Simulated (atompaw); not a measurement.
N: pseudopotential generation

Nitrogen (N, Z = 7), core [He], reference valence 2s2 2p2.75 (an ion of charge +0.25), valence charge 5. Level asked for: PAW (atompaw) potential, PBE, scalar-relativistic, made with atompaw 4.2.0.5.

### Input file
```
N 7
GGA-PBE scalarrelativistic loggrid 1500 logderivrange -4 5 226
2 2 0 0 0 0
2 1 2.75
0 0 0
c
v
v
2
1.75 1.40 1.70 1.75
y
0.3
n
y
0.7
n
y
0.2
y
0.6
n
custom rrkj gramschmidtortho sinc
3 0.5 troulliermartins
0.80
1.75
1.75
1.75
1.40
1.75
```

The lines that ask for output files, and the closing END, are left off the end of the input.

Run as:
```bash
atompaw < N.input > N.log
```

### Output
```
 Completed calculations for N (AE)

 Exchange-correlation type: GGA, Perdew-Burke-Ernzerhof

 Radial integration grid is logarithmic
 r0 =   1.0695298E-03 h =   7.4867086E-03   n =      1500 rmax =   8.0000000E+01

 Scalar relativistic calculation

 AEatom converged in  21 iterations
   nz     =   7.00
   delta  =       5.544940540305E-17

 All Electron Orbital energies:
  n  l      occupancy      energy
  1  0      2.0000000E+00 -2.8549103E+01
  2  0      2.0000000E+00 -1.5980136E+00
  2  1      2.7500000E+00 -7.4582513E-01

 Total energy
   Total                    :     -108.74810419183626

 ---
 Completed calculations for N (SC)

 Exchange-correlation type: GGA, Perdew-Burke-Ernzerhof

 Radial integration grid is logarithmic
 r0 =   1.0695298E-03 h =   7.4867086E-03   n =      1500 rmax =   8.0000000E+01

 Scalar relativistic calculation

 SCatom converged in   1 iterations
   nz     =   7.00
   delta  =       1.767495775024E-19

 Valence Electron Orbital energies:
  n  l      occupancy      energy
   2  0      2.0000000E+00 -1.5980136E+00
   2  1      2.7500000E+00 -7.4582513E-01

 Total energy
   Total                    :     -108.74810419196149
   Valence                  :      -27.44925515915661

 PAW parameters:
       lmax =            2
         rc =    1.7563009115045858
        irc =          990
   rc_shape =    1.4027789322566941
    rc_vloc =    1.7044534385850476
    rc_core =    1.7563009115045858
   Vloc: Norm-conserving Troullier-Martins with l= 3;e=   5.0000E-01
   Projector type: RRKJ pseudization + Gram-Schmidt ortho.
   Sinc^2 compensation charge shape zeroed at   1.4028E+00

 Number of basis functions     6
 No.   n  nodes  l      Energy         Cp coeff         Occ
  1    2    1    0   -0.1598014E+01  0.1000000E+01  0.2000000E+01
  2  999    2    0    0.3000000E+00 -0.6122330E+00  0.0000000E+00
  3    2    0    1   -0.7458251E+00  0.1000000E+01  0.2750000E+01
  4  999    1    1    0.7000000E+00  0.2409303E+00  0.0000000E+00
  5  999    0    2    0.2000000E+00  0.1000000E+01  0.0000000E+00
  6  999    1    2    0.6000000E+00  0.1417178E+00  0.0000000E+00

 Eigenvalues of overlap operator (in the basis of projectors):
    1       -1.27225490E+00
    2        1.09102198E-01
    3        2.42285959E-01
    4        3.56823938E+00
    5        4.77039784E+01
    6        2.75393920E+03

The overlap operator has at least one negative eigenvalue!
It might be not positive definite...
Program is stopping.
This probably means that your projectors are too similar
or that your PAW basis is incomplete.
Advice: try to change your input parameters (f.i. : reference energies).
```

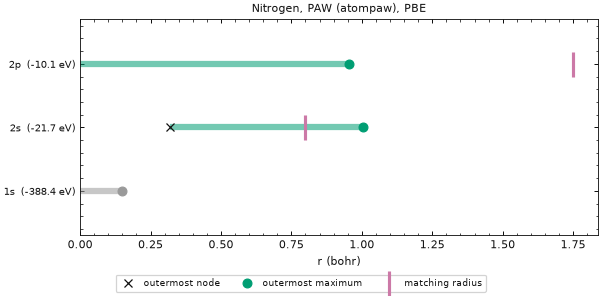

*Outer shells of the all-electron reference atom: each bar runs from the outermost node (or the nucleus) to the outermost maximum of u(r); the tick is the radius chosen for the pseudo-wave. Shells without a tick have no pseudo-wave of their own. Levels, nodes and maxima are from ld1.x, scalar-relativistic.*

- Radii against the shells: 2s: 0.80 bohr, between node and maximum; 2p: 1.75 bohr, outside the maximum.

### Outcome

| quantity | value |
| --- | --- |
| outcome | ended with an error |
| hardware | 1 CPU thread, shared host |

### What went wrong

The generator stopped with the message “atompaw: The overlap operator has at least one negative eigenvalue!”. In words: the overlap operator built from these waves and projectors is not positive definite.

Cost: the atompaw run behind this lasted 0.46 s of wall time on one thread (processor not recorded).
